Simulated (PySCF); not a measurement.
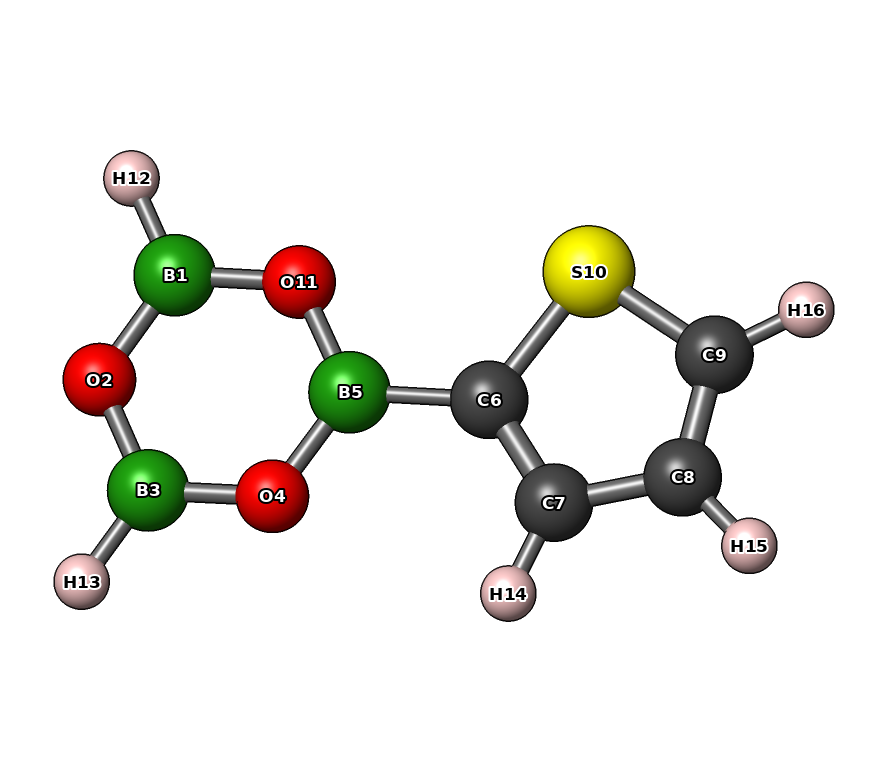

The thickness of each stick grows with its Mayer bond order. The computed structure is the end point of a PBE0-D3(BJ)/def2-SVP optimisation. No frequency run is at hand to confirm it as a minimum. Method: PBE0/pcSseg-1 in acetonitrile (IEF-PCM) (PySCF 2.14.0).

Which bond between heavy atoms has the lowest Mayer bond order?

Answer. B5–C6, 0.89, at 1.536 Å.

List the Mayer bond orders of B1–O2, B1–O11, O2–B3, B3–O4, O4–B5, B5–C6, B5–O11, C6–C7, C6–S10, C7–C8, C8–C9, C9–S10 (bonds between heavy atoms, one of each equivalent set).

| bond | Mayer order | length (Å) |
| --- | --- | --- |
| B1–O2 | 1.08 | 1.372 |
| B1–O11 | 1.10 | 1.367 |
| O2–B3 | 1.08 | 1.372 |
| B3–O4 | 1.10 | 1.366 |
| O4–B5 | 1.07 | 1.380 |
| B5–C6 | 0.89 | 1.536 |
| B5–O11 | 1.07 | 1.379 |
| C6–C7 | 1.53 | 1.384 |
| C6–S10 | 1.17 | 1.728 |
| C7–C8 | 1.31 | 1.415 |
| C8–C9 | 1.52 | 1.376 |
| C9–S10 | 1.21 | 1.707 |

The PBE0/pcSseg-1 NMR shielding run behind this (16 atoms in its input) took 1.9 min of wall time on one thread (processor not recorded).
